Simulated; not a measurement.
A series of calculations on WH₂OCl₅F

## 1. Relaxation

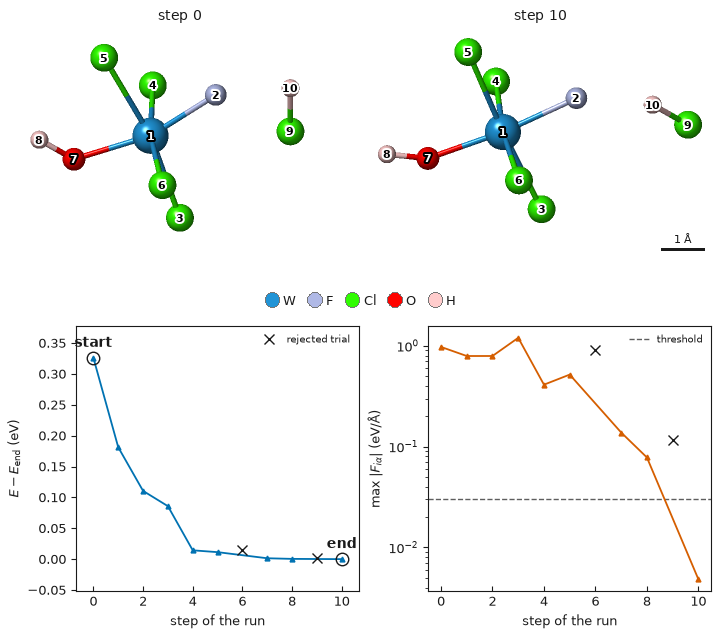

First and last geometry of a relaxation of WH2OCl5F, with the history of the run. Style: ball-and-stick. Shown at a tilt.

The run was meant to prepare an end point of a later path (reaction) calculation, from a guessed geometry; whether the relaxed structure still is that end point isn't judged here.

All numbers below come from RKS PBE/def2-SVP.

Input
```yaml
crystal:
  periodic: [false, false, false]
  atoms:
    - { symbol: W, position_ang: [0.195873, 0.109993, -0.241554] }
    - { symbol: F, position_ang: [-0.175604, 0.254253, 1.580239] }
    - { symbol: Cl, position_ang: [2.481558, 0.012643, -0.506002] }
    - { symbol: Cl, position_ang: [0.277265, 2.426519, -0.327275] }
    - { symbol: Cl, position_ang: [-2.187156, 0.120407, -0.36125] }
    - { symbol: Cl, position_ang: [0.226511, -2.190041, 0.154378] }
    - { symbol: O, position_ang: [-0.003708, -0.086631, -2.095641] }
    - { symbol: H, position_ang: [-0.838482, -0.14368, -2.601999] }
    - { symbol: Cl, position_ang: [2.198694, 1.615094, 2.362614] }
    - { symbol: H, position_ang: [0.994848, 1.426141, 2.907189] }
basis:
  gaussian: { orbitals: def2-SVP }
hamiltonian:
  xc: pbe
relax:
  f_tol: 0.03
  max_steps: 50
output:
  orbitals: {}
```

Command:
```bash
dft run input.yaml --threads 4 --pin off --max-ram 5120MiB --backend cpu --events-out ev --progress --plain --runs-dir out
```

> Did the run converge, and what did it change?

It converged. Cl9 moves most after the best rigid fit: 0.89 Å. By element the largest moves are Cl 0.89 Å, H 0.44 Å, F 0.27 Å, W 0.20 Å, O 0.19 Å. Some distances before and after: W1–Cl5 2.386 → 2.344 Å, Cl9–H10 1.335 → 1.301 Å, W1–F2 1.865 → 1.896 Å, W1–O7 1.875 → 1.854 Å. Bond angles that change, for instance: W1–O7–H8 127.5° → 151.0°, F2–W1–Cl3 108.2° → 91.8°, F2–W1–O7 162.3° → 173.9°. The energy falls by 0.326 eV in 8 accepted moves (10 points after the start). Largest force component: 0.98 eV/Å at the start, 0.0048 eV/Å at the end. The line search rejected the trial steps at points 6, 9 of the run, counted from 0.

## 2. Relaxation

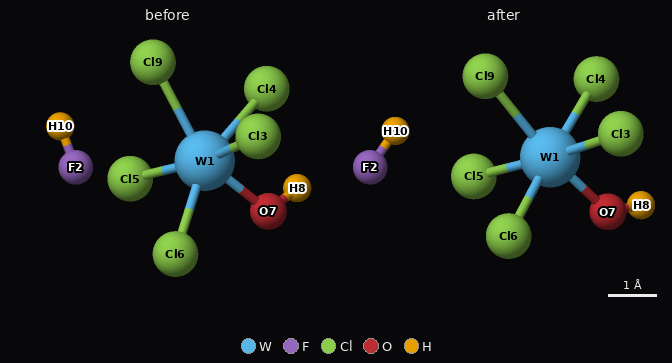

The structure of WH2OCl5F before (left) and after (right) a relaxation, at one scale.

Style: ball-and-stick. Shown at a tilt.

The run was meant to prepare an end point of a later path (reaction) calculation, from a guessed geometry; whether the relaxed structure still is that end point isn't judged here.

Computed with RKS PBE/def2-SVP. (no spin polarisation; force threshold 0.03 eV/Å; at most 50 steps)

Q: What changed between the two?

A: The largest move after the best rigid fit is that of F2, 0.90 Å. By element the largest moves are F 0.90 Å, Cl 0.62 Å, H 0.42 Å, W 0.21 Å, O 0.11 Å. Some distances before and after: W1–F2 3.058 → 4.014 Å, W1–Cl4 2.437 → 2.357 Å, W1–Cl9 2.385 → 2.359 Å, W1–Cl3 2.318 → 2.332 Å. Among the angles between lasting bonds that change: Cl6–W1–Cl9 124.3° → 95.9°, Cl4–W1–Cl6 158.2° → 177.6°, W1–O7–H8 113.9° → 132.8°. Over 19 accepted moves (22 points after the start) the energy falls by 0.272 eV. Largest force component: 0.38 eV/Å at the start, 0.015 eV/Å at the end. The line search rejected the trial steps at points 8, 18, 21 of the run, counted from 0. The forces were under the threshold at step 12 (counted from 0), but the run went on from there.

Limits of the set-up: the start holds two separate molecules, 2.6 Å apart at their closest, whose relative position is a soft coordinate and is computed without a dispersion correction.

## 3. Path

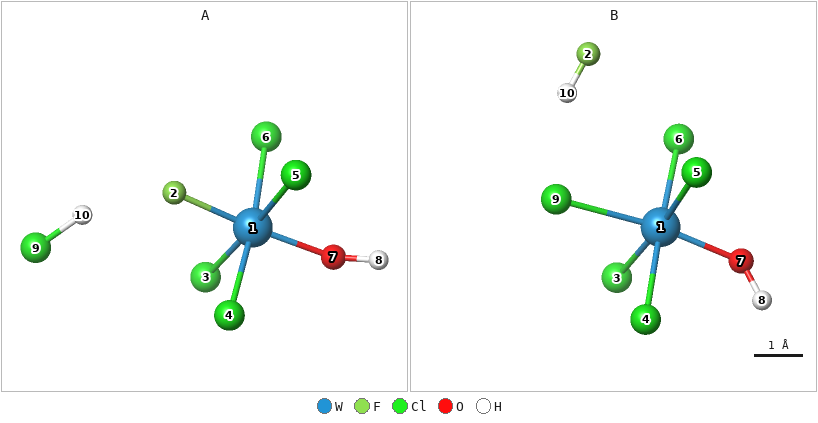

The two relaxed end points of a path for WH2OCl5F. A ball-and-stick model, seen at a tilt.

The calculation used an electronic-structure code, RKS PBE/def2-SVP.

Settings: 7 movable images; climbing image; force threshold 0.05 eV/Å; iteration limit 60.

Start:
```xyz
10

W     0.0394    0.1212   -0.3658
F     0.0176    0.4355    1.5038
Cl    2.3512    0.1420   -0.4146
Cl    0.0312    2.4318   -0.6489
Cl   -2.2994    0.1125   -0.2053
Cl    0.0966   -2.1556    0.1284
O    -0.1379   -0.1899   -2.1849
H    -0.6891   -0.3307   -2.9747
Cl    2.4438    1.7545    3.2031
H     1.3164    1.2233    2.8296
```

End:
```xyz
10

W     0.4404    0.3978   -0.4405
F    -0.0850   -0.3000    3.4769
Cl    2.6405    0.1051   -1.1575
Cl    0.3407    2.4752   -1.5506
Cl   -1.6827    0.7272    0.4385
Cl    0.5273   -1.6710    0.5563
O    -0.2437   -0.2990   -2.0432
H    -0.4770    0.1114   -2.8995
Cl    1.3137    1.5883    1.3988
H     0.3956    0.4098    3.0916
```

Q: Predict the minimum-energy path and its barrier.

A: The highest point, image 4, lies 89.8 kJ/mol above the start and 36.0 kJ/mol above the end; the end is at +53.8 kJ/mol relative to the start. Breaking: Cl9–H10 (1.30 → 1.44 at the top → 2.26 Å), W1–F2 (1.90 → 2.10 at the top → 4.01 Å). Forming: F2–H10 (2.02 → 1.30 at the top → 0.94 Å), W1–Cl9 (4.60 → 2.84 at the top → 2.36 Å). The band converged in 25 iterations. The largest component of the band force went from 48 to 0.034 eV/Å. The climbing image converged on the top of the path. Its vibrational analysis gives one imaginary mode (262i cm⁻¹), as a transition state must have.

Energies of the converged images:

| image | path (Å) | E (kJ/mol) |
| --- | --- | --- |
| 0 | 0.00 | 0.0 |
| 1 | 1.23 | 0.5 |
| 2 | 2.47 | 1.1 |
| 3 | 3.70 | 39.0 |
| 4 | 4.93 | 89.8 |
| 5 | 5.89 | 75.6 |
| 6 | 6.84 | 63.0 |
| 7 | 7.80 | 54.4 |
| 8 | 8.75 | 53.8 |

The geometry at the top of the path:

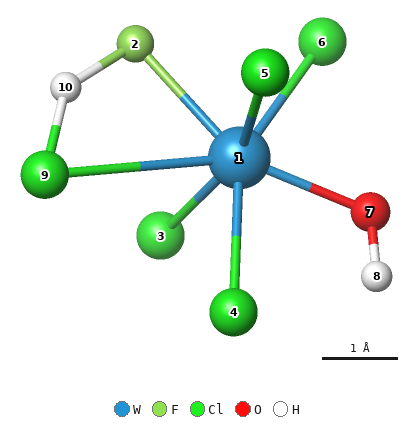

Cost: 8.6 min on 4 threads of Arm Neoverse V2, on a shared host, peak memory 0.49 GiB.
